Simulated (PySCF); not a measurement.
**C7H7NSi (SMILES C#Cc1ncccc1[SiH3]): density, localisation and related maps**

Input file:

```
{"job": {"xc": "PBE0", "basis": "pcSseg-1", "kind": "nmr", "pop": true}, "charge": 0, "multiplicity": 1}
C     -1.883389     2.566368    -0.156204
C     -0.969151     1.793174    -0.065259
C      0.117191     0.886015     0.043553
N      1.322128     1.422951     0.214949
C      2.358379     0.615701     0.320840
C      2.253893    -0.766335     0.261745
C      0.995020    -1.317509     0.082891
C     -0.120547    -0.496833    -0.032458
Si    -1.862036    -1.178404    -0.277646
H     -2.681881     3.242830    -0.235590
H      3.315276     1.103153     0.458813
H      3.129742    -1.390490     0.352986
H      0.876688    -2.391492     0.033068
H     -2.704499    -0.760394     0.842710
H     -2.399542    -0.680186    -1.543630
H     -1.754872    -2.639605    -0.312179
```

Run with:

```sh
OMP_NUM_THREADS=1 python ens_run.py task.json out
```

Geometry: GFN2-xTB.

These are results of PySCF, PBE0/pcSseg-1, SCF density, gas phase, non-relativistic, not measurements.

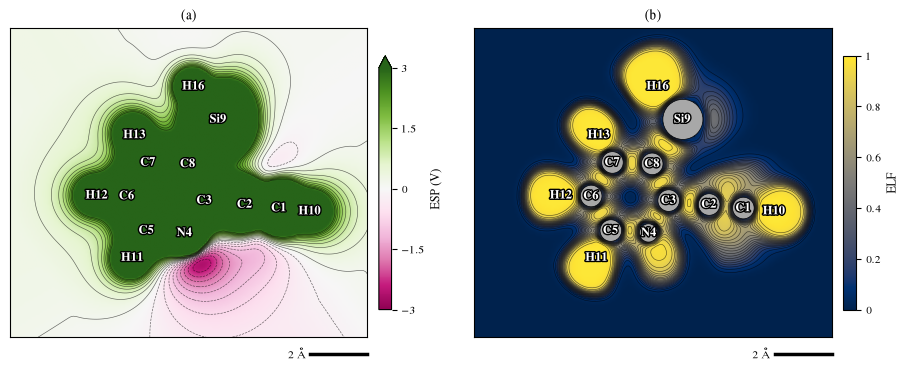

Figure 1. (a) molecular electrostatic potential; (b) electron localisation function on the plane of atoms N4, C5 and C6. Grey discs cover the atomic cores in the ELF map.

Question: Read the bonding off the picture.

Answer: The section cuts through C, N, Si and H sites.
C–C (1.20 Å): the ELF peaks at about 0.85 between the atoms: a short, multiple covalent bond.
C–N (1.32 Å): the ELF peaks at about 0.90 between the atoms; localised, covalent bonding.
C–Si (1.89 Å): the ELF peaks at about 0.95 between the atoms: a shared electron pair.
C–H (1.05 Å): the ELF climbs to about 1 towards the hydrogen, as it does in any bond to H (an ordinary covalent bond to hydrogen).
C–C (1.39 Å): the ELF peaks at about 0.95 between the atoms; a covalent bond.
The ELF also peaks beside N4, away from the bonds: lone-pair regions.
In this plane, outside the dense part of the molecule, the potential is most negative (−2.6 V) near N4.

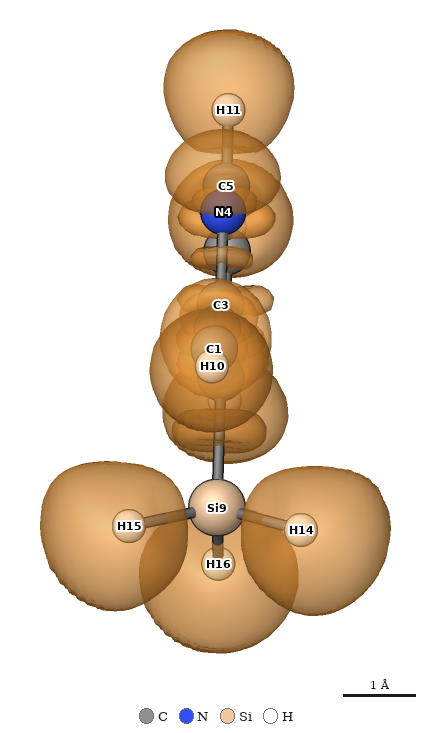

Figure 2. Isosurface of the ELF at 0.85 (orange), seen at an oblique angle. Only the valence region is drawn (cores and ρ < 0.01 e/Å³ removed).

Question: What do the ELF domains correspond to?

Answer: The surface consists of six regions between bonded C–C atoms (shared pairs), two regions between bonded C–N atoms (shared pairs), one region between bonded C–Si atoms (shared pairs), seven regions around hydrogen nuclei and one lobe on N, pointing away from the bonds (lone pairs).

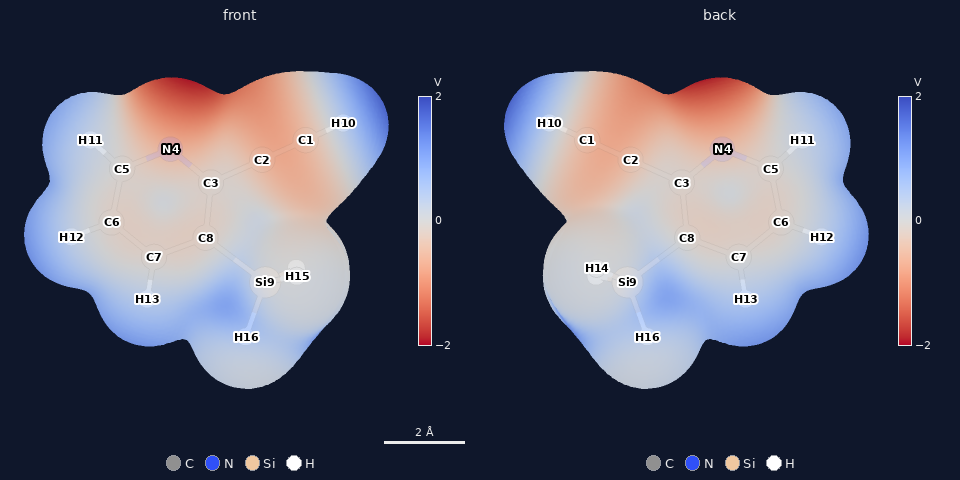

Figure 3. The molecular electrostatic potential painted on the density surface at 0.002 e/bohr³, seen from the front and from behind; red is negative and blue positive.

Question: Where is the surface potential most negative and most positive?

Answer: The most negative region (about −1.9 V) lies over N4, the most positive (about +1.6 V) over H10. N4 is a likely acceptor of a hydrogen bond.

Question: What dipole moment does the calculation give?

Answer: Its dipole moment is 1.92 D.

The PBE0/pcSseg-1 NMR shielding run behind this (16 atoms in its input) took 65 s of wall time on one thread of Arm Neoverse N1, with a peak memory of 0.88 GiB. The host was shared, so the time is rough.
